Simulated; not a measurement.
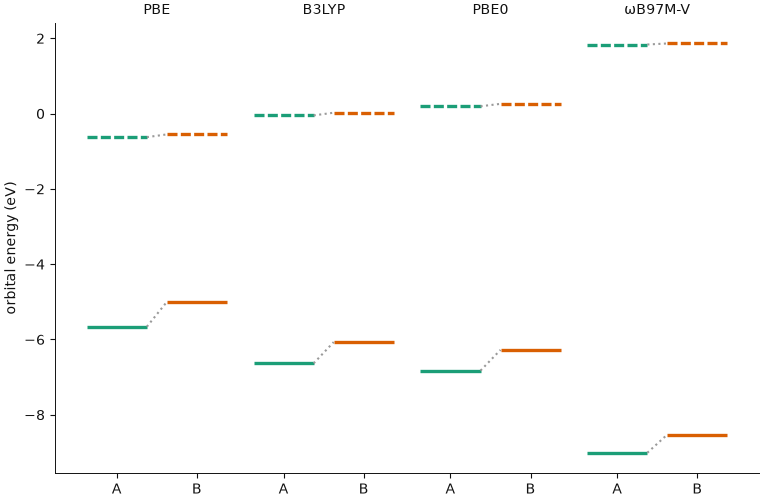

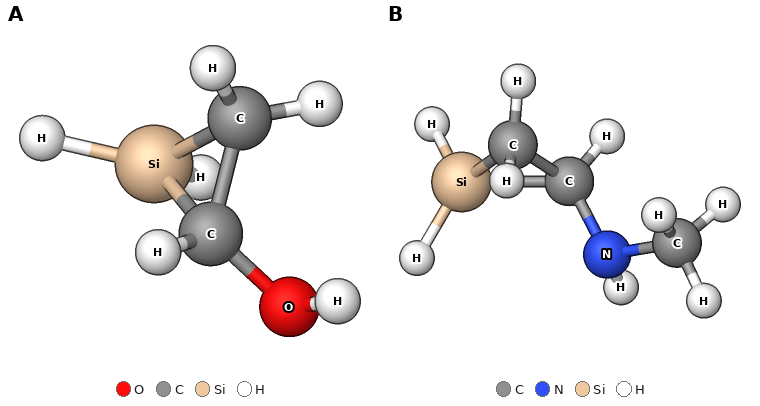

One change: A, C₂H₆OSi (SMILES O[C@H]1C[SiH2]1), becomes B, C₃H₉NSi (SMILES CN[C@@H]1C[SiH2]1). OH on C is replaced by CH₄N (bound through N). HOMO (solid) and LUMO (dashed) computed in def2-TZVPP at PBE0-D4/def2-TZVP geometries, both minima by their frequencies, gas phase. Empty levels above zero depend strongly on the basis.

### What does the change do to HOMO and LUMO?

PBE: the HOMO rises by 0.66 eV, the LUMO rises by 0.07 eV, and the separation goes from 5.04 to 4.45 eV. B3LYP: the HOMO rises by 0.57 eV, the LUMO rises by 0.07 eV, and the separation goes from 6.59 to 6.09 eV. PBE0: the HOMO rises by 0.55 eV, the LUMO rises by 0.06 eV, and the separation goes from 7.02 to 6.53 eV. ωB97M-V: the HOMO rises by 0.48 eV, the LUMO rises by 0.03 eV, and the separation goes from 10.85 to 10.39 eV.

### Do the functionals agree on the effect?

They agree on the direction for both levels; the HOMO shift lies between 0.48 and 0.66 eV and the LUMO shift between 0.03 and 0.07 eV, while the separations themselves differ by up to 5.9 eV between functionals.

Known limits of this run: one conformer of each flexible molecule.
